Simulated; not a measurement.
A series of calculations on BH$_{3}$Cl

**1. Relaxation**

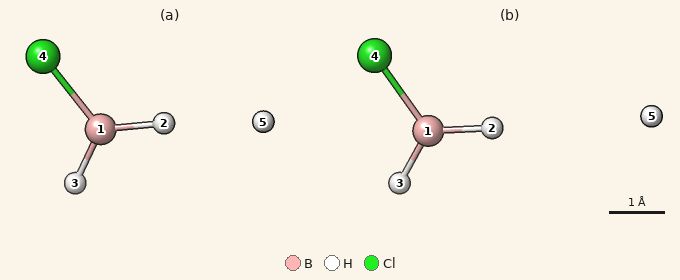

The structure of BH3Cl (multiplicity 2) before (left) and after (right) a relaxation, at one scale.

A ball-and-stick model, seen at a tilt.

The run was meant to prepare an end point of a later path (reaction) calculation, from a guessed geometry; whether the relaxed structure still is that end point isn't judged here.

Level of theory: UKS PBE0-D4/def2-SVP. Set-up: collinear spin; force threshold 0.03 eV/Å; at most 50 steps.

> Describe what moved and what it gained.

Over 7 geometry steps the energy falls by 0.055 eV. Largest force component: 0.26 eV/Å at the start, 0.018 eV/Å at the end. H5 moves most after the best rigid fit: 0.92 Å. By element the largest moves are H 0.92 Å, B 0.24 Å, Cl 0.16 Å. Cost: 6 s on 1 thread of Intel(R) Xeon(R) 6975P-C (Granite Rapids), with other jobs on the host, peak memory 0.13 GiB.

**2. Relaxation**

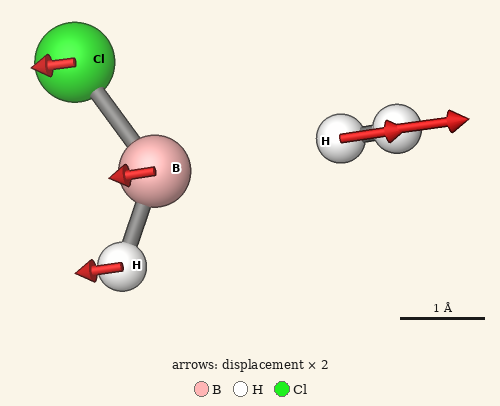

A relaxation of BH3Cl (multiplicity 2). The starting structure is drawn; red arrows show the displacements, 2 times their true length. The two geometries are superimposed by the best rigid fit.

A ball-and-stick model, seen at a tilt.

The run was meant to prepare an end point of a later path (reaction) calculation, from a guessed geometry; whether the relaxed structure still is that end point isn't judged here.

Method: UKS PBE0-D4/def2-SVP.

Input
```yaml
crystal:
  periodic: [false, false, false]
  atoms:
    - { symbol: B, position_ang: [-0.059433, 0.0, -0.360353] }
    - { symbol: H, position_ang: [0.007042, 0.0, 2.034648] }
    - { symbol: H, position_ang: [1.007759, 0.0, -0.924664] }
    - { symbol: Cl, position_ang: [-1.564019, 0.0, -1.1912] }
    - { symbol: H, position_ang: [0.02835, 0.0, 2.756568] }
magnetization:
  spin_polarized: true
  initial_magnetization: 1
basis:
  gaussian: { orbitals: def2-SVP }
hamiltonian:
  xc: pbe0
  dispersion: d4
relax:
  f_tol: 0.03
  max_steps: 50
```

Run as
```bash
dft run input.yaml --threads 1 --pin off --max-ram 2048MiB --backend cpu --events-out ev --progress --plain --runs-dir out
```

What happened in the run?

Answer. The atom that moves furthest after the best rigid fit is H5 (0.47 Å). By element the largest moves are H 0.47 Å, B 0.30 Å, Cl 0.29 Å. Some distances before and after: H2–H5 0.722 → 0.762 Å. After 5 accepted moves (6 points after the start) the energy has fallen by 0.081 eV. Largest force component: 1.9 eV/Å at the start, 0.0044 eV/Å at the end. The line search rejected the trial step at point 3 of the run, counted from 0. The run took 5.3 s on 1 thread of Intel(R) Xeon(R) 6975P-C (Granite Rapids), with other jobs on the host, peak memory 0.13 GiB.

Limits of the set-up: the start holds two separate molecules, 2.4 Å apart at their closest, whose relative position is a soft coordinate.

**3. Path**

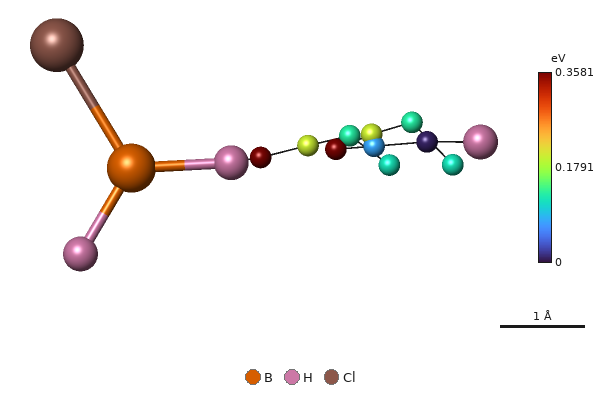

A nudged-elastic-band calculation for BH$_{3}$Cl (multiplicity 2), made up at the start of BH2Cl and H. Images are numbered from 0 (start) to 6 (end). The start is drawn whole; smaller spheres mark the moving atoms (H) in the later images, joined by lines and coloured by the energy of the image relative to the start. A ball-and-stick model, seen face on.

Method: UKS PBE0-D4/def2-SVP. Settings: 5 movable images; climbing image; force threshold 0.05 eV/Å; iteration limit 60; starting path through a guess of the saddle point.

> What moves, how far, and at what cost in energy?

A hydrogen atom shifts from one atom to another. Breaking: B–H (1.20 → 3.12 Å). Forming: H–H (3.01 → 0.76 Å). Forward barrier 0.36 eV, backward barrier 0.24 eV, with image 3 at the top; the reaction energy is +0.12 eV. The band converged in 7 iterations. The largest component of the band force went from 2.3 to 0.046 eV/Å. The climbing image converged on the top of the path. Its vibrational analysis gives 2 imaginary modes over 30i cm⁻¹, so it isn't confirmed as a transition state.

Limits of the set-up: the start holds two separate molecules, 3.0 Å apart at their closest, whose relative position is a soft coordinate.
